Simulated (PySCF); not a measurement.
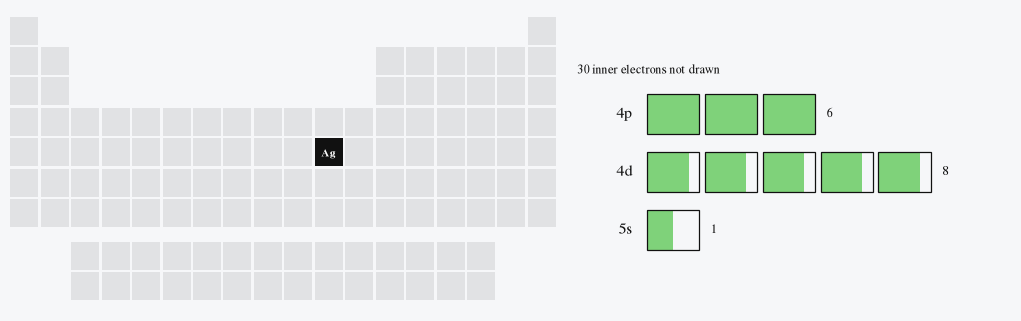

Left, the place of silver in the periodic table; right, the outer shells of the nominal configuration: a box for each of the 2l + 1 orbitals, shaded by the share of the shell that is filled, with the electron count at the right.

**Atomic calculation for Ag²⁺**

System: Ag²⁺, configuration 1s2 2s2 2p6 3s2 3p6 3d10 4s2 4p6 4d8 5s1, multiplicity 4.
Method: unrestricted PBE0, ANO-RCC-VTZP, spin-free X2C-1e, Gaussian nucleus (PySCF).

Input file:
```python
from pyscf import gto, scf, dft, mp, cc
import basis_set_exchange as bse
mol = gto.M(atom="Ag 0 0 0", charge=2, spin=3, symmetry="D2h",
            basis=gto.basis.parse(bse.get_basis("ANO-RCC-VTZP", elements=["Ag"], fmt="nwchem")),
            nucmod="G")
mf = dft.UKS(mol, xc="PBE0").sfx2c1e()
mf.irrep_nelec = {'Ag': (9, 6), 'B1g': (2, 2), 'B2g': (2, 2), 'B3g': (2, 2), 'B1u': (3, 3), 'B2u': (3, 3), 'B3u': (3, 3)}
mf.kernel()
```

The script is an equivalent of what the driver set up; the driver started from orbitals of its own, so the log can be shorter than this script's would be, and it computed the properties (radii, ⟨L²⟩, response) afterwards. It held the occupations shell by shell, which the script's counts by irreducible representation don't always enforce.

Hardware: 1 CPU thread, shared host.

Log (extracts):
```
damping factor = 0
level_shift factor = 0
DIIS = <class 'pyscf.scf.diis.CDIIS'>
diis_start_cycle = 1
diis_space = 10
diis_damp = 0
SCF conv_tol = 1e-09
SCF conv_tol_grad = None
number electrons alpha = 24  beta = 21
XC functionals = PBE0
    C. Adamo and V. Barone.,  J. Chem. Phys. 110, 6158 (1999)
    M. Ernzerhof and G. E. Scuseria.,  J. Chem. Phys. 110, 5029 (1999)
cycle= 1 E= -5313.53054910241  delta_E= -0.00934  |g|= 0.0243  |ddm|= 0.0741
cycle= 2 E= -5313.53061772208  delta_E= -6.86e-05  |g|= 0.00445  |ddm|= 0.00897
cycle= 3 E= -5313.53062032416  delta_E= -2.6e-06  |g|= 0.00295  |ddm|= 0.00253
cycle= 4 E= -5313.53062170372  delta_E= -1.38e-06  |g|= 0.000251  |ddm|= 0.000903
cycle= 5 E= -5313.53062171423  delta_E= -1.05e-08  |g|= 1.09e-05  |ddm|= 0.000102
cycle= 6 E= -5313.53062171427  delta_E= -3.91e-11  |g|= 1.45e-06  |ddm|= 6.82e-06
converged SCF energy = -5313.53062171427  <S^2> = 3.7507222  2S+1 = 4.0003611
```

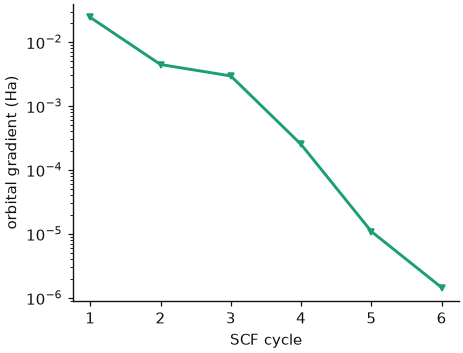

Convergence: orbital gradient against the SCF cycle. The residual falls at every step. It goes from 0.024 to 1.5×10⁻⁶ in 6 steps.

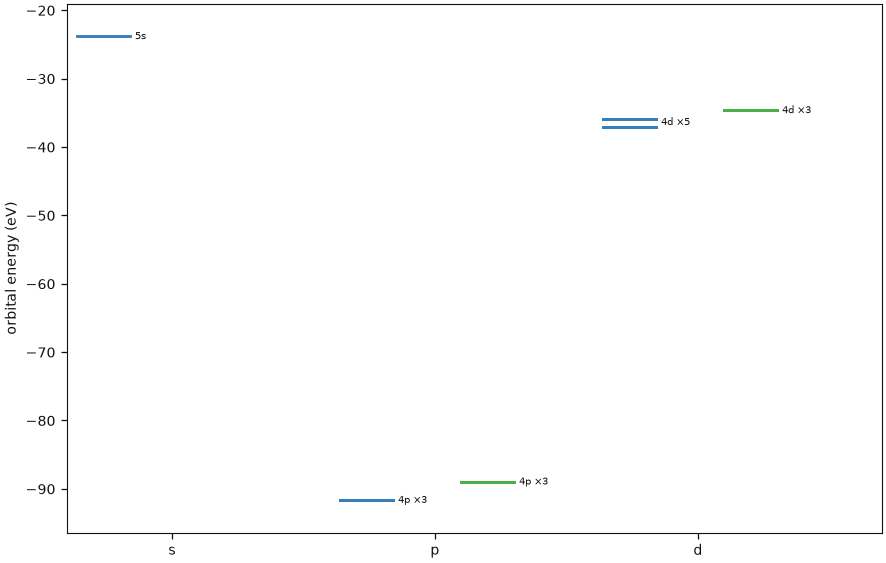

Orbital energies of the mean field, from the top down to −91.7 eV, by angular momentum, α spin at the left of each column and β at the right; ×n counts the orbitals under one label. Empty levels that the record names by l alone aren't drawn. The highest filled orbital is 5s α at −23.8 eV, the lowest empty one d β at −29.2 eV.

Key numbers:

- outcome: converged
- total energy: −5313.5306 hartree
- ⟨S²⟩: 3.751
- ⟨L²⟩: 12.01
- SCF iterations: 6
- CPU time: 2.4 s (integrals apart)

Remarks:

This is not the ground configuration of the species.
